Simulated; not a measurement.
**BFH3NO: vertical spin-state energies**

Which spin state of BFH3NO lies lowest at this geometry? Aim: vertical spin-state energies, for BFH3NO, run from a script.

Computed with the Python package of the program. Level of theory: PBE0/def2-SVP.

**1. The structure**

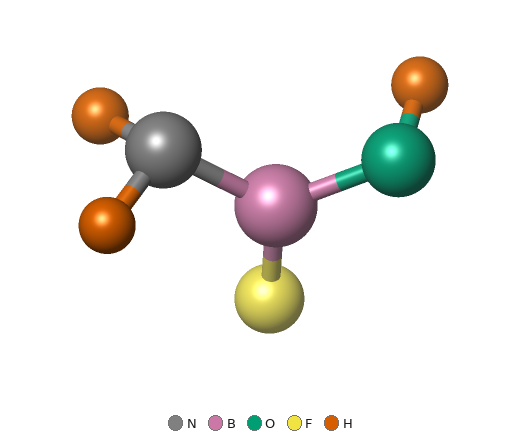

The structure that the script starts from, seen from a chosen angle (nitrogen grey, boron pink, oxygen teal, fluorine yellow, hydrogen orange).

The script holds or builds the structure itself.

**2. The code**

The input, spin_bfh3no.py:

```python
"""Vertical spin-state energies of BFH3NO."""

import dft as az

GEOMETRY = """
N    -0.41870    0.95560    0.19190
B    -0.01010   -0.44260    0.02030
O     1.14240   -0.90890    0.72400
F    -0.66770   -1.33560   -0.83450
H    -0.48730    1.41390   -0.79350
H    -1.45280    0.98530    0.52360
H     1.95540   -0.73570    0.12250
"""


def main() -> None:
    bfh3no = az.Crystal.molecule()
    for line in GEOMETRY.strip().splitlines():
        symbol, *xyz = line.split()
        bfh3no = bfh3no.atom(symbol, [float(v) for v in xyz])

    setup = (
        bfh3no.calculation()
        .basis(gaussian="def2-SVP")  # atom-centred Gaussian functions
        .functional("PBE0")
    )
    found = {}
    for unpaired in [0, 2, 4]:
        r = setup.spin("collinear", total=unpaired).run().report
        s = unpaired / 2
        found[unpaired] = r["free_energy_ev"]
        print(f"2S+1 = {unpaired + 1}: E = {found[unpaired]:.5f} eV, <S^2> = {abs(r['mean_field']['state']['spin_squared']):.3f} (pure state {s * (s + 1):.2f})")
    lowest = min(found, key=found.get)
    for unpaired, e in found.items():
        print(f"multiplicity {unpaired + 1}: {23.060548 * (e - found[lowest]):.1f} kcal/mol above the lowest")


if __name__ == "__main__":
    main()
```

**3. Running it**

The run is started by

```bash
> python spin_bfh3no.py
```

Output:

```text
2S+1 = 1: E = -6969.14314 eV, <S^2> = 0.000 (pure state 0.00)
2S+1 = 3: E = -6963.24101 eV, <S^2> = 2.007 (pure state 2.00)
2S+1 = 5: E = -6956.48251 eV, <S^2> = 6.005 (pure state 6.00)
multiplicity 1: 0.0 kcal/mol above the lowest
multiplicity 3: 136.1 kcal/mol above the lowest
multiplicity 5: 292.0 kcal/mol above the lowest
```

Run time: 11 s. Hardware: 1 thread of Arm Neoverse V2, shared host; peak memory 0.21 GiB.

**4. The runs side by side**

From the records of these 3 runs:

```
run  2S+1  energy from run 1 (eV)  <S²>  SCF cycles  CPU time (s)
  1     1                  0.0000  0.00          16           2.1
  2     3                  5.9021  2.01          50           4.8
  3     5                 12.6606  6.01          30           3.9
```

**5. Summary of results**

| quantity | value |
| --- | --- |
| runs compared | 3 |
| lowest | run 1 (2S+1 = 1) |
| next above it by | 5.902 eV |

In words: In order: multiplicity 1 (+0.00 eV), multiplicity 3 (+5.90 eV) and multiplicity 5 (+12.66 eV), all at the one geometry. The geometry is a force-field or estimated start, not a minimum of this method, and the basis set is short of its limit. All parts are taken at fixed geometry, without zero-point energy.
